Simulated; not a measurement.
# BiW2N4: a trial structure relaxed, part 2 of 3

Where does BiW2N4 go from the start given, YTi2Ga4 type (I4/mmm, No. 139)?

DFT PBE, scalar-relativistic, plane waves, PAW. The steps go on from the part before.

## Step 3: A loose first relaxation

The input, input.yaml:

```yaml
crystal:
  lattice:
    - [-3.0103843887, 3.0103843887, 2.4596168039]
    - [3.0103843887, -3.0103843887, 2.4596168039]
    - [3.0103843887, 3.0103843887, -2.4596168039]
  atoms:
    - { symbol: Bi, position: [0.0, 0.0, 0.0] }
    - { symbol: W, position: [0.75, 0.25, 0.5] }
    - { symbol: W, position: [0.25, 0.75, 0.5] }
    - { symbol: "N", position: [0.303, 0.303, 0.606] }
    - { symbol: "N", position: [0.303, 0.697, 0.0] }
    - { symbol: "N", position: [0.697, 0.697, 0.394] }
    - { symbol: "N", position: [0.697, 0.303, 0.0] }
basis:
  ecutwfc: 420
kpoints:
  mp_grid: { grid: [4, 4, 4] }
hamiltonian:
  xc: pbe
scf:
  occupations: { method: gaussian, width: 0.1 }
  lower_state_search: "off"
output:
  forces: true
  stress: true
  eigenvalues: true
relax:
  adjacent_minimum: "off"
  f_tol: 0.04
  max_steps: 70
  cell: { stress_tol: 0.4 }
```

Launch:

```sh
dft run input.yaml --threads 1 --pin off --max-ram 2560MiB --backend cpu --events-out ev --progress --plain --runs-dir out
```

What it wrote:

```text
Warning: RAYON_NUM_THREADS=1 ignored (pool sized by the plan → 1); use --threads N
Engine: dft, aarch64-unknown-linux-gnu
Pseudopotentials: kind: paw
Pseudopotential: Bi, paw, valence charge 15, recommended cutoff 420 eV (normal), Bi.paw
Pseudopotential: W, paw, valence charge 14, recommended cutoff 420 eV (normal), W.paw
Pseudopotential: N, paw, valence charge 5, recommended cutoff 420 eV (normal), N.paw
Functional definition: PBE
  parameter kappa = 0.804
  parameter beta = 0.06672455060314922
  exchange = pbe_x(kappa = kappa, mu = beta*pi^2/3)
  correlation = pbe_c(beta = beta)
Crystal: 7 atoms, lattice volume = 89.160 Å³
Basis set: ecut = 420 eV, 1721 PW (Γ), exchange–correlation on 72×72×72 points (8 copies of the dense FFT grid, shifted against one another)
Bands: 39, of which v1, the nominal top of the filled ones, is band 32 counted from 1 (31 counted from 0)
Symmetry: 16 space group operations
Space group: I4/mmm (ITA 139), of the structure as read, at distance tolerance 4.5e-5 Å
k-points: 13 of 64
Non-local potential: Bi, projectors of the file, l = 0: 2, l = 1: 2, l = 2: 2, l = 3: 2
Non-local potential: W, projectors of the file, l = 0: 3, l = 1: 2, l = 2: 2, l = 3: 1
Non-local potential: N, projectors of the file, l = 0: 2, l = 1: 2, l = 2: 1
PAW form: soft (Blöchl's): semilocal exchange-correlation on the pseudo side does not see the compensation charge
PAW one-centre angular grid: Bi, 590 points (default); XC on 64 Gauss nodes
PAW one-centre angular grid: W, 590 points (default); XC on 64 Gauss nodes
PAW one-centre angular grid: N, 110 points (default); XC on 64 Gauss nodes
Initial density: superposition of atomic densities (neutral atoms: chi_scale 0, normalization atom), corrected by the library's trained network
Initial wavefunctions: pseudopotential atomic-orbital guess
Functional: x = pbe(κ = 0.804, μ = 0.2195149727645171), c = pbe(β = 0.06672455060314922)
SCF iter   1: F=—  HF=-34689.254363 eV  |F-HF|=—  |Δ(HF+E_count)|=         —  Δρ=6.38e-3  dr2=1.82e-2  ethr=1.77e-3  ⟨swp⟩=5.0  Hψ=2005  notcnv=0
preconditioner: auto → Kerker (q_TF=auto, 2.575 Å⁻¹)  [metal: Δε(μ)=0.011 eV  Ē_g=11.265 eV  σ=0.100 eV  W_gap=0.06  n_scr=18 (ndim 8)  ℏωp=27.0 eV  f_vac=0.000  D(μ)=6.28/eV (n_scr^D=70)]
SCF iter   2: F=—  HF=-34689.253475 eV  |F-HF|=—  |Δ(HF+E_count)|=   8.88e-4  Δρ=3.46e-3  dr2=6.08e-3  ethr=2.88e-5  ⟨swp⟩=1.5  Hψ=621  notcnv=0
SCF iter   3: F=—  HF=-34689.253277 eV  |F-HF|=—  |Δ(HF+E_count)|=   1.97e-4  Δρ=4.99e-4  dr2=1.48e-4  ethr=9.65e-6  ⟨swp⟩=2.5  Hψ=729  notcnv=0
SCF iter   4: F=—  HF=-34689.253293 eV  |F-HF|=—  |Δ(HF+E_count)|=   1.60e-5  Δρ=1.57e-4  dr2=2.69e-5  ethr=2.35e-7  ⟨swp⟩=2.7  Hψ=828  notcnv=0
SCF iter   5: F=—  HF=-34689.253287 eV  |F-HF|=—  |Δ(HF+E_count)|=   6.59e-6  Δρ=4.25e-5  dr2=1.88e-6  ethr=4.27e-8  ⟨swp⟩=2.2  Hψ=632  notcnv=0
SCF iter   6: F=—  HF=-34689.253287 eV  |F-HF|=—  |Δ(HF+E_count)|=   6.37e-7  Δρ=1.21e-5  dr2=1.67e-7  ethr=2.98e-9  ⟨swp⟩=2.1  Hψ=676  notcnv=0
SCF iter   7: F=-34689.253287 eV  HF=-34689.253287 eV  |F-HF|=2.33e-9  |Δ(HF+E_count)|=   1.22e-8  Δρ=2.67e-6  dr2=8.23e-9  ethr=1.59e-10  ⟨swp⟩=8.2  Hψ=1931  notcnv=0
SCF 1 converged in 7 iterations: F = -34689.253287 eV  dr2 = 8.23e-9
relax step   1: F+E_penalty+E_count = -34689.25328738 eV  Δ(F+E_penalty+E_count) = +0.000e0 eV  max|allowed force component| = 6.527e-1 eV/Å  Δτ_max = 0.0000 Å  P = -11.646 GPa  Ω = 89.160 Å³  (7 SCF iters, dr2 threshold 1.00e-7 eV, accepted)
Crystal: 7 atoms, lattice volume = 82.996 Å³
Basis set: ecut = 420 eV, 1601 PW (Γ), exchange–correlation on 72×72×72 points (8 copies of the dense FFT grid, shifted against one another)
Initial density: handed on by an earlier stage of this run
Initial wavefunctions: those handed on with the density
iter 1 solved again at ethr=1.63e-3 eV; its pass at ethr=3.10e-3 eV (dr2=1.02e0 eV) is discarded
SCF iter   1: F=—  HF=-34690.849499 eV  |F-HF|=—  |Δ(HF+E_count)|=         —  Δρ=2.97e-2  dr2=1.02e0  ethr=1.63e-3  ⟨swp⟩=1.0  Hψ=2912  notcnv=0
preconditioner: auto → Kerker (q_TF=auto, 2.606 Å⁻¹)  [metal: Δε(μ)=0.063 eV  Ē_g=11.761 eV  σ=0.100 eV  W_gap=0.34  n_scr=18 (ndim 8)  ℏωp=27.9 eV  f_vac=0.000  D(μ)=4.66/eV (n_scr^D=46)]
SCF iter   2: F=—  HF=-34690.739514 eV  |F-HF|=—  |Δ(HF+E_count)|=   1.10e-1  Δρ=1.38e-2  dr2=2.33e-1  ethr=1.61e-3  ⟨swp⟩=1.9  Hψ=571  notcnv=0
SCF iter   3: F=—  HF=-34690.702544 eV  |F-HF|=—  |Δ(HF+E_count)|=   3.70e-2  Δρ=2.08e-3  dr2=4.75e-3  ethr=3.70e-4  ⟨swp⟩=2.3  Hψ=682  notcnv=0
SCF iter   4: F=—  HF=-34690.701562 eV  |F-HF|=—  |Δ(HF+E_count)|=   9.82e-4  Δρ=5.16e-4  dr2=3.71e-4  ethr=7.54e-6  ⟨swp⟩=2.2  Hψ=771  notcnv=0  defer=1
SCF iter   5: F=—  HF=-34690.701530 eV  |F-HF|=—  |Δ(HF+E_count)|=   3.23e-5  Δρ=1.44e-4  dr2=3.67e-5  ethr=5.88e-7  ⟨swp⟩=2.0  Hψ=662  notcnv=0  defer=1
SCF iter   6: F=—  HF=-34690.701533 eV  |F-HF|=—  |Δ(HF+E_count)|=   2.76e-6  Δρ=2.98e-5  dr2=7.73e-7  ethr=5.82e-8  ⟨swp⟩=2.0  Hψ=697  notcnv=0  defer=1
SCF iter   7: F=-34690.701533 eV  HF=-34690.701533 eV  |F-HF|=5.96e-9  |Δ(HF+E_count)|=   5.22e-7  Δρ=5.90e-6  dr2=2.84e-8  ethr=1.11e-9  ⟨swp⟩=8.2  Hψ=2110  notcnv=0
SCF 2 converged in 7 iterations: F = -34690.701533 eV  dr2 = 2.84e-8
relax step   2: F+E_penalty+E_count = -34690.70153337 eV  Δ(F+E_penalty+E_count) = -1.448e0 eV  max|allowed force component| = 7.684e-1 eV/Å  Δτ_max = 0.0658 Å  P = -1.498 GPa  Ω = 82.996 Å³  energy of the carried Pulay correction = +1.672e-2 eV  (7 SCF iters, dr2 threshold 7.00e-7 eV, accepted)
Crystal: 7 atoms, lattice volume = 81.945 Å³
Basis set: ecut = 420 eV, 1593 PW (Γ), exchange–correlation on 72×72×72 points (8 copies of the dense FFT grid, shifted against one another)
iter 1 solved again at ethr=1.65e-3 eV; its pass at ethr=3.10e-3 eV (dr2=1.04e0 eV) is discarded
SCF iter   1: F=—  HF=-34691.851724 eV  |F-HF|=—  |Δ(HF+E_count)|=         —  Δρ=3.05e-2  dr2=1.03e0  ethr=1.65e-3  ⟨swp⟩=1.2  Hψ=3065  notcnv=0
preconditioner: auto → Kerker (q_TF=auto, 2.611 Å⁻¹)  [metal: Δε(μ)=0.084 eV  Ē_g=11.957 eV  σ=0.100 eV  W_gap=0.39  n_scr=18 (ndim 8)  ℏωp=28.1 eV  f_vac=0.000  D(μ)=2.64/eV (n_scr^D=18)]
SCF iter   2: F=—  HF=-34691.723691 eV  |F-HF|=—  |Δ(HF+E_count)|=   1.28e-1  Δρ=1.47e-2  dr2=2.59e-1  ethr=1.64e-3  ⟨swp⟩=1.9  Hψ=587  notcnv=0
preconditioner: auto → Resta (q_TF=auto, 2.611 Å⁻¹)  ε∞=6.6  [insulator: Δε(μ)=0.102 eV  Ē_g=11.900 eV  σ=0.100 eV  W_gap=0.53  n_scr=18 (ndim 8)  ℏωp=28.1 eV  f_vac=0.000  D(μ)=2.97/eV (n_scr^D=18)  ε∞_Penn≈6.6]
SCF iter   3: F=—  HF=-34691.677905 eV  |F-HF|=—  |Δ(HF+E_count)|=   4.58e-2  Δρ=1.99e-3  dr2=2.63e-3  ethr=4.11e-4  ⟨swp⟩=2.0  Hψ=730  notcnv=0  defer=3
SCF iter   4: F=—  HF=-34691.677835 eV  |F-HF|=—  |Δ(HF+E_count)|=   7.03e-5  Δρ=4.05e-4  dr2=1.52e-4  ethr=4.17e-6  ⟨swp⟩=2.4  Hψ=842  notcnv=0  defer=3
SCF iter   5: F=—  HF=-34691.677805 eV  |F-HF|=—  |Δ(HF+E_count)|=   3.02e-5  Δρ=8.12e-5  dr2=8.02e-6  ethr=2.41e-7  ⟨swp⟩=2.1  Hψ=708  notcnv=0  defer=3
SCF iter   6: F=-34691.677807 eV  HF=-34691.677807 eV  |F-HF|=2.24e-7  |Δ(HF+E_count)|=   1.69e-6  Δρ=2.30e-5  dr2=4.90e-7  ethr=1.11e-9  ⟨swp⟩=8.5  Hψ=2443  notcnv=0
the search or the solves at the SCF's close seem to have found levels that the self-consistency loop had missed (the run counts 1). By its estimate they hold under 1e-12 electrons; where the run keeps them, the occupations were computed again with them
SCF 3 converged in 6 iterations: F = -34691.677807 eV  dr2 = 4.90e-7
relax step   3: F+E_penalty+E_count = -34691.67780683 eV  Δ(F+E_penalty+E_count) = -9.763e-1 eV  max|allowed force component| = 4.997e-1 eV/Å  Δτ_max = 0.1034 Å  P = +0.019 GPa  Ω = 81.945 Å³  energy of the carried Pulay correction = +1.968e-2 eV  (6 SCF iters, dr2 threshold 7.00e-7 eV, accepted)
[... from here on, the SCF cycles and remarks between the steps are left out ...]
relax step   4: F+E_penalty+E_count = -34691.34600930 eV  Δ(F+E_penalty+E_count) = +3.318e-1 eV  max|allowed force component| = 1.402e0 eV/Å  Δτ_max = 0.1526 Å  P = +9.836 GPa  Ω = 80.868 Å³  energy of the carried Pulay correction = +2.277e-2 eV  (7 SCF iters, dr2 threshold 7.00e-7 eV, rejected (line search))
relax step   5: F+E_penalty+E_count = -34691.82115898 eV  Δ(F+E_penalty+E_count) = -1.434e-1 eV  max|allowed force component| = 2.314e-1 eV/Å  Δτ_max = 0.0398 Å  P = -1.918 GPa  Ω = 82.905 Å³  energy of the carried Pulay correction = +1.697e-2 eV  (9 SCF iters, accepted)
relax step   6: F+E_penalty+E_count = -34691.83435028 eV  Δ(F+E_penalty+E_count) = -1.319e-2 eV  max|allowed force component| = 3.114e-2 eV/Å  Δτ_max = 0.0286 Å  P = -1.371 GPa  Ω = 83.130 Å³  energy of the carried Pulay correction = +1.634e-2 eV  (6 SCF iters, dr2 threshold 7.00e-7 eV, accepted)
relax step   7: F+E_penalty+E_count = -34691.84317471 eV  Δ(F+E_penalty+E_count) = -8.824e-3 eV  max|allowed force component| = 2.155e-2 eV/Å  Δτ_max = 0.0018 Å  P = -0.206 GPa  Ω = 82.548 Å³  energy of the carried Pulay correction = +1.798e-2 eV  (6 SCF iters, dr2 threshold 7.00e-7 eV, accepted)
relax step   8: F+E_penalty+E_count = -34691.84389163 eV  Δ(F+E_penalty+E_count) = -7.169e-4 eV  max|allowed force component| = 6.574e-3 eV/Å  Δτ_max = 0.0015 Å  P = -0.030 GPa  Ω = 82.472 Å³  energy of the carried Pulay correction = +1.819e-2 eV  (6 SCF iters, dr2 threshold 5.57e-7 eV, accepted)
relax step   9: F+E_penalty+E_count = -34691.86564138 eV  Δ(F+E_penalty+E_count) = -2.175e-2 eV  max|allowed force component| = 9.485e-3 eV/Å  Δτ_max = 0.0000 Å  P = +0.204 GPa  Ω = 82.472 Å³  stress off target by 1.29e0 GPa  SCF on the basis re-selected at this cell (its energy is not comparable with the rows above)  (6 SCF iters)
relax step  10: F+E_penalty+E_count = -34691.86698940 eV  Δ(F+E_penalty+E_count) = -1.348e-3 eV  max|allowed force component| = 2.707e-3 eV/Å  Δτ_max = 0.0009 Å  P = +0.084 GPa  Ω = 82.479 Å³  energy of the carried Pulay correction = -2.825e-5 eV  (6 SCF iters, dr2 threshold 7.00e-7 eV, accepted)
iter 1 solved again at ethr=5.30e-8 eV; its pass at ethr=3.10e-3 eV (dr2=3.34e-5 eV) is discarded
SCF iter   1: F=—  HF=-34691.866957 eV  |F-HF|=—  |Δ(HF+E_count)|=         —  Δρ=2.90e-5  dr2=3.94e-8  ethr=5.30e-8  ⟨swp⟩=4.2  Hψ=3795  notcnv=0
preconditioner: auto → Kerker (q_TF=auto, 2.608 Å⁻¹)  [metal: Δε(μ)=0.025 eV  Ē_g=11.903 eV  σ=0.100 eV  W_gap=0.14  n_scr=18 (ndim 8)  ℏωp=28.0 eV  f_vac=0.000  D(μ)=4.79/eV (n_scr^D=46)]
SCF iter   2: F=—  HF=-34691.866953 eV  |F-HF|=—  |Δ(HF+E_count)|=   4.23e-6  Δρ=1.51e-5  dr2=1.12e-8  ethr=6.25e-11  ⟨swp⟩=2.8  Hψ=962  notcnv=0
iter 3 did not close the SCF: its close was put off for the readings that it lacked (scf_convergence_deferred on its scf_iter line)
SCF iter   3: F=-34691.866954 eV  HF=-34691.866954 eV  |F-HF|=1.09e-10  |Δ(HF+E_count)|=   6.48e-7  Δρ=6.25e-7  dr2=2.08e-10  ethr=1.78e-11  ⟨swp⟩=2.0  Hψ=746  notcnv=0
iter 4 did not close the SCF: its close was put off for the readings that it lacked (scf_convergence_deferred on its scf_iter line)
SCF iter   4: F=-34691.866954 eV  HF=-34691.866954 eV  |F-HF|=8.00e-11  |Δ(HF+E_count)|=  2.69e-10  Δρ=2.79e-7  dr2=6.58e-11  ethr=1.00e-12  ⟨swp⟩=1.0  Hψ=507  notcnv=0
iter 5 did not close the SCF: its close was put off for the readings that it lacked (scf_convergence_deferred on its scf_iter line)
SCF iter   5: F=-34691.866954 eV  HF=-34691.866954 eV  |F-HF|=1.46e-11  |Δ(HF+E_count)|=  9.46e-11  Δρ=8.14e-8  dr2=6.89e-12  ethr=1.00e-12  ⟨swp⟩=1.0  Hψ=507  notcnv=0
iter 6 did not close the SCF: its close was put off for the readings that it lacked (scf_convergence_deferred on its scf_iter line)
SCF iter   6: F=-34691.866954 eV  HF=-34691.866954 eV  |F-HF|=7.28e-12  |Δ(HF+E_count)|=    0.00e0  Δρ=3.30e-8  dr2=8.09e-13  ethr=1.00e-12  ⟨swp⟩=1.0  Hψ=507  notcnv=0
SCF iter   7: F=-34691.866954 eV  HF=-34691.866954 eV  |F-HF|=7.28e-12  |Δ(HF+E_count)|=  7.28e-12  Δρ=6.46e-9  dr2=3.07e-14  ethr=1.00e-12  ⟨swp⟩=1.4  Hψ=1104  notcnv=0
SCF 11 converged in 7 iterations: F = -34691.866954 eV  dr2 = 3.07e-14
relax step  11: F+E_penalty+E_count = -34691.86695362 eV  Δ(F+E_penalty+E_count) = +3.578e-5 eV  max|allowed force component| = 2.643e-3 eV/Å  Δτ_max = 0.0000 Å  P = +0.084 GPa  Ω = 82.479 Å³  stress off target by 9.30e-2 GPa  SCF on the basis re-selected at this cell (its energy is not comparable with the rows above)  (7 SCF iters)
basis re-selected at this cell: Δ(F+E_penalty+E_count) = +3.578e-5 eV, ΔP = +0.001 GPa vs the last step (what re-selecting the basis moved, of the pressure what is left beyond the Pulay correction that the steps carried, after the strain that the cell walked since its last selection, with what the two solves' SCF thresholds leave and, on support functions, any second-order correction that the steps lacked; it is no measure of the basis error at this ecutwfc). This SCF's stress stands 9.30e-2 GPa from its target on what of the cell is left free (relax.cell.stress_tol is 4.00e-1 GPa) and its largest allowed force component is 2.64e-3 eV/Å (relax.f_tol is 4.00e-2 eV/Å): within both
SCF converged after 7 iterations
Free energy (F): -34691.866954 eV
Harris-Foulkes:  -34691.866954 eV  (|F-HF|=7.28e-12)
Internal energy: -34691.843017 eV  (E = F + TS)
E sigma→0 (E₀):  -34691.854985 eV
Entropy (-TS):   -0.023937 eV (-3.420 meV/atom)
Fermi energy:    16.815351 eV
--- Per-component energies (eV) ---
  E_band       = -189.772902
  E_kinetic    = 1711.383151
  E_local      = -3225.940271  (includes V_loc(G=0)·N_el)
  E_nonlocal   = 753.513043
  E_hartree    = 1052.677050
  E_xc         = -920.269217
  E_vxc        = -920.928383  (∫ρ·V_xc dr)
  E_paw        = -28297.313499  (= ΣΔE_a)
  E_vpaw       = -613.154296  (= ΣTr[D̂ρ^β])
  E_aug_tail   = -0.000247  (compensation charges beyond the density's cutoff)
  E_ewald      = -5765.893026
  E_smearing   = -0.023937  (= −TS)
  E_closure    = 0.000000  (closes the sum)
  Σ components = -34691.866954   (vs F -34691.866954, Δ=0.00e0)
--- Forces (eV/Å), atoms counted from 1 ---
  atom   1  Bi    -0.00000000     0.00000000     0.00000000
  atom   2  W      0.00000000     0.00000000     0.00000000
  atom   3  W     -0.00000000    -0.00000000     0.00000000
  atom   4  N      0.00264272     0.00264272    -0.00000000
  atom   5  N     -0.00264272     0.00264272    -0.00000000
  atom   6  N     -0.00264272    -0.00264272    -0.00000000
  atom   7  N      0.00264272    -0.00264272    -0.00000000
  max |Σ_I F_I| component: 2.08e-17 eV/Å
--- Stress (GPa, compression-positive) ---
        0.093005       0.000000       0.000000
        0.000000       0.093005       0.000000
       -0.000000      -0.000000       0.066844
  P = ⅓ Tr σ = 0.0843 GPa (0.843 kbar)
--- Band table (eV; the first three rows and the last of 13) ---
  k-point 0: bands = ["-58.4435", "-58.3785", "-23.1067", "-22.6341", "-22.6341", "-22.5432", "-22.5432", "-22.1730", "-6.8209", "-6.6833", "-6.5269", "-6.5269", "-6.4954", "-1.0984", "2.0764", "2.0764", "3.0373", "7.4549", "10.7212", "10.7212", "11.7822", "12.2217", "12.2595", "12.2595", "13.0877", "15.0031", "15.0031", "15.4834", "15.7011", "15.7472", "15.9890", "16.6107", "16.7639", "16.7639", "17.0501", "17.1765", "17.3618", "18.0925", "18.0925"]
  k-point 1: bands = ["-58.4433", "-58.3786", "-23.1090", "-22.6511", "-22.6335", "-22.5437", "-22.5309", "-22.1721", "-6.8110", "-6.6828", "-6.5327", "-6.5244", "-6.4957", "-0.5990", "1.7789", "2.3371", "2.6620", "7.7999", "10.5784", "10.7366", "11.0456", "11.0549", "11.4577", "12.3462", "13.6048", "13.8763", "14.1051", "14.4124", "14.8550", "15.8419", "16.2801", "16.9048", "17.1608", "17.1642", "17.9307", "18.0924", "18.8642", "19.4625", "19.5539"]
  k-point 2: bands = ["-58.4432", "-58.3788", "-23.1113", "-22.6679", "-22.6330", "-22.5442", "-22.5185", "-22.1711", "-6.8015", "-6.6825", "-6.5385", "-6.5217", "-6.4960", "0.5389", "0.8035", "2.2848", "2.6325", "8.4201", "9.9684", "10.2373", "10.2573", "10.7444", "11.0640", "13.1869", "13.3361", "13.5775", "13.6870", "13.9153", "14.3114", "15.5376", "16.7643", "16.8171", "17.1614", "18.0191", "18.0923", "18.1420", "18.7737", "19.2703", "21.1325"]
  k-point 12: bands = ["-58.4428", "-58.3792", "-23.1177", "-22.6640", "-22.6640", "-22.5204", "-22.5204", "-22.1689", "-6.7765", "-6.6868", "-6.5171", "-6.5171", "-6.5109", "0.9494", "1.6911", "1.6911", "4.4969", "5.2640", "8.1771", "8.4704", "9.3894", "9.3894", "10.7864", "12.9457", "14.5285", "14.5285", "14.5926", "14.7515", "14.7515", "16.5705", "16.7716", "16.8746", "18.4350", "20.1034", "20.8194", "20.8194", "21.1945", "21.1945", "21.3456"]
--- Relaxed structure (9 steps of the walk, 8 accepted, 2 SCFs on fresh bases) ---
  F+E_penalty+E_count = -34691.86695362 eV   max|allowed force component| = 2.643e-3 eV/Å   (the final SCF, on the basis selected at the relaxed cell)
  cell:  # Å, volume = 82.4792 Å³
    - [-2.7535344662274297, 2.7535344662274297, 2.7195894593170986]
    - [2.7535344662274297, -2.7535344662274297, 2.7195894593170986]
    - [2.7535344662274297, 2.7535344662274297, -2.7195894593170986]
  atoms:
    - { symbol: Bi, position: [-5.14505806043164e-21, -5.1450580604319045e-21, -1.029011612086363e-20] }
    - { symbol: W, position: [0.75, 0.25000000000000006, 0.5] }
    - { symbol: W, position: [0.25000000000000006, 0.75, 0.5] }
    - { symbol: N, position: [0.2750341968627467, 0.2750341968627467, 0.5500683937254934] }
    - { symbol: N, position: [0.27503419686274677, 0.7249658031372532, 0.0] }
    - { symbol: N, position: [0.7249658031372532, 0.7249658031372532, 0.44993160627450657] }
    - { symbol: N, position: [0.7249658031372532, 0.27503419686274677, 0.0] }
```

It took 65 s on 1 thread of Arm Neoverse N1, shared host; peak memory 0.4 GiB.

Relaxation path:

| step | E - E(step 1) (eV/cell) | largest force component (eV/Å) | pressure (GPa) | volume (Å³) |
| --- | --- | --- | --- | --- |
| 1 | 0.0000 | 0.6527 | -11.65 | 89.16 |
| 2 | -1.4482 | 0.7684 | -1.50 | 83.00 |
| 3 | -2.4245 | 0.4997 | 0.02 | 81.95 |
| 4 | -2.0927 | 1.4021 | 9.84 | 80.87 |
| 5 | -2.5679 | 0.2314 | -1.92 | 82.91 |
| 6 | -2.5811 | 0.0311 | -1.37 | 83.13 |
| 7 | -2.5899 | 0.0216 | -0.21 | 82.55 |
| 8 | -2.5906 | 0.0066 | -0.03 | 82.47 |
| 9 | -2.6124 | 0.0095 | 0.20 | 82.47 |
| 10 | -2.6137 | 0.0027 | 0.08 | 82.48 |
| 11 | -2.6137 | 0.0026 | 0.08 | 82.48 |

Step 1 is the start. Steps 9, 11 each repeat the geometry before them on a plane-wave basis chosen anew, so the energy can jump there without any move. Step 4 was tried and not accepted.

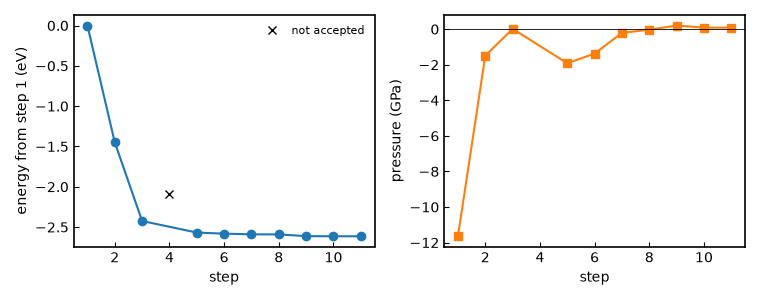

Energy and pressure along the relaxation.

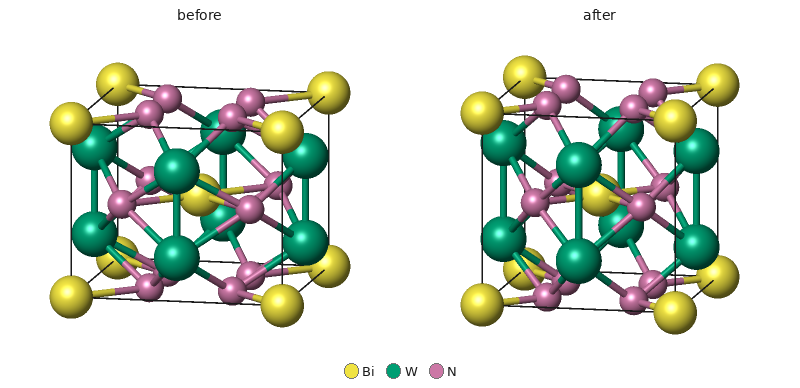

The structure before (left) and after (right) the relaxation, drawn at the same scale.

Lengths and angles in the start's conventional setting:

|  | before | after | change |
| --- | --- | --- | --- |
| a (Å) | 6.021 | 5.507 | -8.5 % |
| b (Å) | 6.021 | 5.507 | -8.5 % |
| c (Å) | 4.919 | 5.439 | +10.6 % |
| volume (Å³/atom) | 12.74 | 11.78 | -7.5 % |
| shortest distance (Å) | 2.372 | 2.142 | -9.7 % |
| space group (0.01 Å) | I4/mmm | I4/mmm | same |

Forces and stress were held to the start's 16 operations: a distortion of lower symmetry was not tested.

[end of part 2 of 3]
